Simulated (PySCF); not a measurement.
**Core-level calculation of C$_{2}$H$_{4}$F$_{2}$O$_{2}$Si**

The run: core-level calculation of C$_{2}$H$_{4}$F$_{2}$O$_{2}$Si. Method and program: delta-SCF UKS SCAN, pcX-2 on the ionised atom, pcseg-1 elsewhere, spin-free X2C (PySCF 2.14.0).

Figures and captions count atoms from 1; the log counts them from 0 in places.

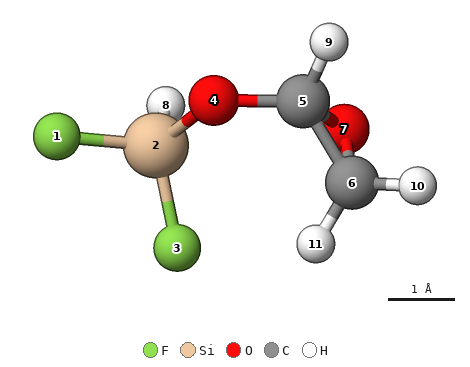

**Figure 1.** The input geometry (ball-and-stick view, seen at a tilt; atoms are numbered from 1 in the order of the input). Bond lengths as drawn: C–C 1.46 Å, C–H 1.10 Å, C–O 1.37 to 1.43 Å, F–Si 1.60 to 1.61 Å, H–Si 1.47 Å and O–Si 1.65 Å.

## The input
```
{"job": {"kind": "xps"}, "charge": 0, "multiplicity": 1}
F      2.766779     1.386947    -0.158844
Si     1.669193     0.252307    -0.435712
F      1.135322     0.470551    -1.939835
O      0.453196     0.567872     0.634867
C     -0.737518    -0.114403     0.648363
C     -1.615599    -0.144844    -0.518571
O     -0.797885    -1.257951    -0.144997
H      2.291036    -1.070188    -0.307934
H     -1.136196    -0.205508     1.666381
H     -2.694983    -0.299823    -0.404664
H     -1.293728     0.382270    -1.423720
```

The first line tells a small driver script what to run in PySCF; the rest is the geometry in Å.

Run on 1 CPU thread, shared host.

Launched with:
```bash
OMP_NUM_THREADS=1 python <driver script> task.json out
```

## What the program printed
```
ground state, core basis on atom 0 (F), 153 functions
  cycle   1  E = -718.87775306  |g| = 1.01e+00
  cycle   2  E = -718.52062139  |g| = 1.79e+00
  cycle   3  E = -719.04335206  |g| = 1.12e-01
  cycle   4  E = -719.04469836  |g| = 8.00e-02
  cycle   5  E = -719.04580965  |g| = 1.83e-02
  cycle   6  E = -719.04586612  |g| = 8.90e-03
  cycle   7  E = -719.04588062  |g| = 2.55e-03
  cycle   8  E = -719.04588262  |g| = 9.61e-04
  cycle   9  E = -719.04588159  |g| = 1.87e-04
  E(ground) = -719.08388100 Eh
hole in F 1s of atom 0
  cycle   1  E = -692.68376023  |g| = 2.58e+00
[... 112 cycles left out ...]
  cycle   1  E = -698.38962476  |g| = 2.22e+00
  cycle   2  E = -697.56223610  |g| = 2.43e+00
  cycle   3  E = -699.07190269  |g| = 6.47e-01
  cycle   4  E = -699.13520948  |g| = 4.54e-01
  cycle   5  E = -699.20966348  |g| = 1.03e-01
  cycle   6  E = -699.21307921  |g| = 3.33e-02
  cycle   7  E = -699.21347616  |g| = 1.12e-02
  cycle   8  E = -699.21351364  |g| = 4.35e-03
  cycle   9  E = -699.21352080  |g| = 1.19e-03
  cycle  10  E = -699.21352191  |g| = 4.62e-04
  E(ion) = -699.24550342 Eh   <S^2> = 0.7659   hole on atom = 1.000   binding energy = 539.259 eV
```

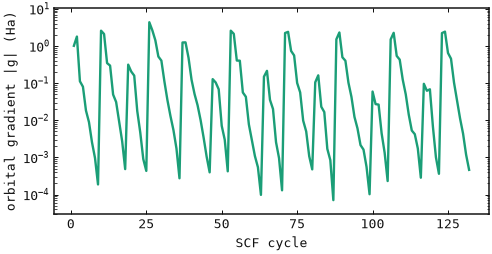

**Figure 2.** Convergence of the self-consistent field: orbital gradient |g| against the SCF cycle. All cycles printed in the log are drawn one after another.

## Results in brief

```json
{"quantity": "outcome", "value": "converged"}
{"quantity": "wall time", "value": "2 min"}
{"quantity": "peak memory", "value": "0.6 GiB"}
```

Hardware used: one thread of Intel Xeon at 2.5 GHz. The machine was shared with other jobs.
